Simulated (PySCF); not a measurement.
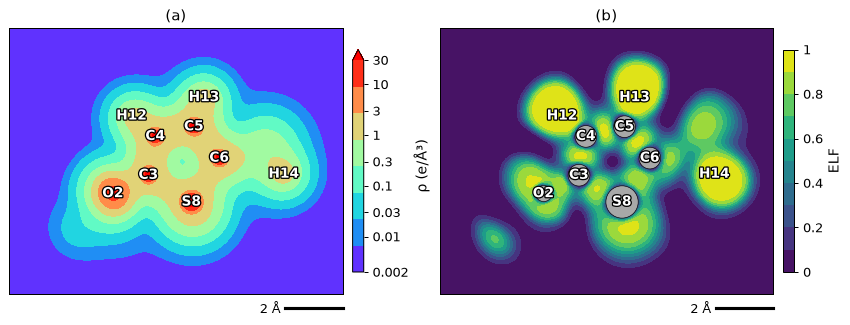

Figure. C₅H₆OS₂ (SMILES CO[C-]1[CH]C=C(S)S1) (charge −1, doublet). (a) electron density; (b) ELF on the plane of atoms C6, C5 and H13. Grey discs cover the atomic cores in the ELF map.

Geometry: GFN2-xTB.

These are results of UKS B3LYP, pcH-1 on C H O S, non-relativistic, mean-field spin-orbit, GIAO (PySCF), not measurements.

```yaml
atoms:
  - { symbol: C, position_ang: [2.6244, 0.4886, 0.1831] }
  - { symbol: O, position_ang: [1.8156, 0.0677, -0.8916] }
  - { symbol: C, position_ang: [0.4831, -0.0706, -0.5518] }
  - { symbol: C, position_ang: [-0.2768, -1.2148, -0.6187] }
  - { symbol: C, position_ang: [-1.5915, -1.0378, -0.2120] }
  - { symbol: C, position_ang: [-1.9561, 0.2947, 0.0265] }
  - { symbol: S, position_ang: [-3.2039, 0.6754, 1.2523] }
  - { symbol: S, position_ang: [-0.4686, 1.3276, -0.0451] }
  - { symbol: H, position_ang: [3.6347, 0.6200, -0.2087] }
  - { symbol: H, position_ang: [2.2597, 1.4395, 0.5890] }
  - { symbol: H, position_ang: [2.6359, -0.2553, 0.9913] }
  - { symbol: H, position_ang: [0.1408, -2.1556, -0.9473] }
  - { symbol: H, position_ang: [-2.3136, -1.8354, -0.1333] }
  - { symbol: H, position_ang: [-3.7843, 1.6556, 0.5292] }
```

> Interpret the plot.

The plane passes through O, C, S and H nuclei. C–C (1.38 Å): ρ at the midpoint is about 2.1 e/Å³; the ELF peaks at about 0.95 between the atoms; localised, covalent bonding. C–O (1.38 Å): the density is about 2.2 e/Å³ at the midpoint, with its minimum of 1.8 e/Å³ about 0.5 Å from C; the ELF peaks at about 0.90 between the atoms, as expected for a shared but strongly polarised pair. C–S (1.77 Å): the density is about 1.3 e/Å³ at the midpoint; the ELF peaks at about 0.90 between the atoms, as expected for a covalent bond. C–H (1.08 Å): ρ is about 2 e/Å³ halfway; the ELF climbs to about 1 towards the hydrogen, as it does in any bond to H; a covalent bond by its length. C–S (1.81 Å): ρ is about 1.2 e/Å³ halfway; the ELF peaks at about 0.90 between the atoms: a covalent bond. The ELF also peaks beside S8, O2 and S7, away from the bonds: non-bonding electrons, paired or unpaired.

Timing: the PySCF run behind this (14 atoms in its input) needed 90 s of wall time on one thread of Arm Neoverse V2, with a peak memory of 0.97 GiB. The host was shared with other jobs, which can slow a run.
